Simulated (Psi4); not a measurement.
**Property calculation of SnH3F**

SnH3F, computed with RPBE/3-21G, RKS (Psi4 1.11).

A bond length was changed on purpose from its optimised value. The run did not end well.

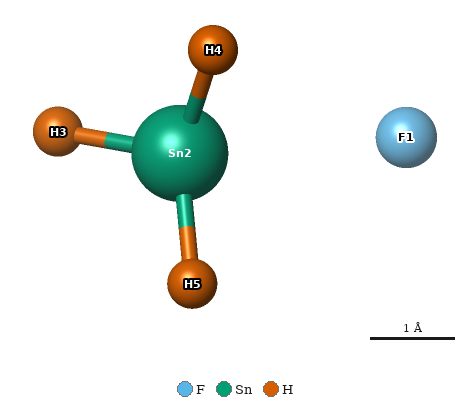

The structure (ball-and-stick view, seen at a tilt; atoms are numbered from 1 in the order of the input). Sticks mark near contacts. Bond lengths as drawn: H–Sn 1.70 Å.

Input file (calc.py):
```python
import psi4

psi4.set_memory('1600 MB')
psi4.set_num_threads(1)
psi4.core.set_output_file('fh3sn.out', False)

with open('fh3sn.xyz') as f:
    atoms = ''.join(f.readlines()[2:])
molecule = psi4.geometry('0 1\n' + atoms + 'no_reorient\nno_com')

options = {'basis': '3-21G', 'reference': 'rks', 'scf_type': 'pk'}
psi4.set_options(options)

e_tot, wfn = psi4.energy('RPBE', return_wfn=True)
psi4.oeprop(wfn, 'WIBERG_LOWDIN_INDICES', 'DIPOLE', 'MAYER_INDICES', 'ESP_AT_NUCLEI', 'MBIS_CHARGES', title='RPBE')
print('E =', round(e_tot, 9))
```

File fh3sn.xyz:
```
5
FH3Sn
F     -2.670372     1.502484     2.088978
Sn     0.100400    -0.065900    -0.079000
H     -0.528400    -0.054800    -1.659100
H      0.318900    -1.626500     0.560600
H      1.444100     0.955200     0.131000
```

Machine: 1 thread of AMD EPYC (Zen 3), 64 GiB of memory available, shared host.

Run as:
```bash
python calc.py
```

The program's output:
```
=> Loading Basis Set <=

    Name: 3-21G
    Role: ORBITAL
    Keyword: BASIS

         ---------------------------------------------------------
                                   SCF
                              RKS Reference
                        1 Threads,   1525 MiB Core
         ---------------------------------------------------------

  ==> Geometry <==

    Molecular point group: c1
    Full point group: C1

    Geometry (in Angstrom), charge = 0, multiplicity = 1:

       Center              X                  Y                   Z               Mass
    ------------   -----------------  -----------------  -----------------  -----------------
         F           -2.670372000000     1.502484000000     2.088978000000    18.998403162730
         SN           0.100400000000    -0.065900000000    -0.079000000000   119.902201630000
         H           -0.528400000000    -0.054800000000    -1.659100000000     1.007825032230
         H            0.318900000000    -1.626500000000     0.560600000000     1.007825032230
         H            1.444100000000     0.955200000000     0.131000000000     1.007825032230

  Running in c1 symmetry.

  Rotational constants: A =      2.05888  B =      0.06271  C =      0.06270 [cm^-1]
  Rotational constants: A =  61723.66403  B =   1879.91262  C =   1879.84855 [MHz]
  Nuclear repulsion =  112.165699695456340

  Charge       = 0
  Multiplicity = 1
  Electrons    = 62
  Nalpha       = 31
  Nbeta        = 31

  ==> Algorithm <==

  SCF Algorithm Type is PK.
  DIIS enabled.
  MOM disabled.
  Fractional occupation disabled.
  Guess Type is SAD.
  Energy threshold   = 1.00e-06
  Density threshold  = 1.00e-06
  Integral threshold = 1.00e-12

  ==> Primary Basis <==

  Basis Set: 3-21G
    Blend: 3-21G
    Number of shells: 24
    Number of basis functions: 48
    Number of Cartesian functions: 48
    Spherical Harmonics?: false
    Max angular momentum: 2

  ==> DFT Potential <==

   => LibXC <=

    Version 7.1.2

   => Composite Functional: RPBE <=

    RPBE GGA Exchange-Correlation Functional

    Deriv               =              1
    GGA                 =           TRUE
    Meta                =          FALSE

    Exchange Hybrid     =          FALSE
    MP2 Hybrid          =          FALSE

   => Exchange Functionals <=

    1.0000    XC_GGA_X_RPBE

   => Correlation Functionals <=

    1.0000     XC_GGA_C_PBE

   => LibXC Density Thresholds  <==

    XC_GGA_C_PBE:  1.00E-12
    XC_GGA_X_RPBE:  1.00E-15

   => Molecular Quadrature <=

    Radial Scheme          =       TREUTLER
    Pruning Scheme         =           NONE
    Nuclear Scheme         =       TREUTLER

    Blocking Scheme        =         OCTREE
    BS radius alpha        =              1
    Pruning alpha          =              1
    Radial Points          =             75
    Spherical Points       =            302
    Total Points           =         109303
    Total Blocks           =            867
    Max Points             =            256
    Max Functions          =             43
    Weights Tolerance      =       1.00E-15

  ==> Integral Setup <==

  Using in-core PK algorithm.
   Calculation information:
      Number of atoms:                   5
      Number of AO shells:              24
      Number of primitives:             51
      Number of atomic orbitals:        48
      Number of basis functions:        48

      Integral cutoff                 1.00e-12
      Number of threads:                 1

  Performing in-core PK
  Using 1384152 doubles for integral storage.
  We computed 32414 shell quartets total.
  Whereas there are 45150 unique shell quartets.

  ==> DiskJK: Disk-Based J/K Matrices <==

    J tasked:                  Yes
    K tasked:                   No
    wK tasked:                  No
    Memory [MiB]:             1058
    Schwarz Cutoff:          1E-12

  Cached 100.0% of DFT collocation blocks in 0.084 [GiB].

  Minimum eigenvalue in the overlap matrix is 1.2679042360E-03.
  Reciprocal condition number of the overlap matrix is 3.0082435009E-04.
    Using symmetric orthogonalization.

  ==> Pre-Iterations <==

  SCF Guess: Superposition of Atomic Densities via on-the-fly atomic UHF (no occupation information).

   -------------------------
    Irrep   Nso     Nmo
   -------------------------
     A         48      48
   -------------------------
    Total      48      48
   -------------------------

  ==> Iterations <==

                        Total Energy        Delta E     RMS |[F,P]|

   @RKS iter SAD: -6095.34511324829691   -6.09535e+03   0.00000e+00
   @RKS iter   1: -6099.46903461431975   -4.12392e+00   1.90725e-02 DIIS/ADIIS
   @RKS iter   2: -6087.67019896502552    1.17988e+01   3.90020e-02 DIIS/ADIIS
   @RKS iter   3: -6099.50796798520332   -1.18378e+01   1.69100e-02 DIIS/ADIIS
   @RKS iter   4: -6099.55596641434386   -4.79984e-02   1.59799e-02 DIIS/ADIIS
   @RKS iter   5: -6099.55801246619831   -2.04605e-03   1.60997e-02 DIIS/ADIIS
   @RKS iter   6: -6099.57878386343873   -2.07714e-02   1.54623e-02 DIIS/ADIIS
   @RKS iter   7: -6098.86912110923367    7.09663e-01   2.11677e-02 DIIS/ADIIS
   @RKS iter   8: -6099.10632996247568   -2.37209e-01   1.54452e-02 DIIS/ADIIS
   @RKS iter   9: -6099.76852527375468   -6.62195e-01   7.67175e-03 DIIS/ADIIS
[... 81 lines of further cycles ...]
   @RKS iter  91: -6099.21760812432785   -8.48837e-02   1.46852e-02 DIIS/ADIIS
   @RKS iter  92: -6099.22060134680487   -2.99322e-03   1.46723e-02 DIIS/ADIIS
   @RKS iter  93: -6099.71432154494323   -4.93720e-01   9.63173e-03 DIIS/ADIIS
   @RKS iter  94: -6099.43650618502579    2.77815e-01   1.39783e-02 DIIS/ADIIS
   @RKS iter  95: -6099.18008483414815    2.56421e-01   1.43457e-02 DIIS/ADIIS
   @RKS iter  96: -6099.61294534488479   -4.32861e-01   1.32752e-02 DIIS/ADIIS
   @RKS iter  97: -6099.66509069146196   -5.21453e-02   1.10490e-02 DIIS/ADIIS
   @RKS iter  98: -6099.69104695014812   -2.59563e-02   1.01899e-02 DIIS/ADIIS
   @RKS iter  99: -6099.78877736808954   -9.77304e-02   7.36777e-03 DIIS/ADIIS
   @RKS iter 100: -6099.72342185007710    6.53555e-02   9.23910e-03 DIIS/ADIIS

PsiException: Could not converge SCF iterations in 100 iterations.

  Failed to converge.
```

Standard output:
```
Traceback (most recent call last):
  [frames left out]
psi4.driver.p4util.exceptions.SCFConvergenceError: Could not converge SCF iterations in 100 iterations.
```

Outcome:

```csv
quantity,value
outcome,not converged
wall time,24 s
peak memory,0.29 GiB
```

Diagnosis:

The run did not converge: “psi4.driver.p4util.exceptions.SCFConvergenceError: Could not converge SCF iterations in 100 iterations.” Its last values are not results.
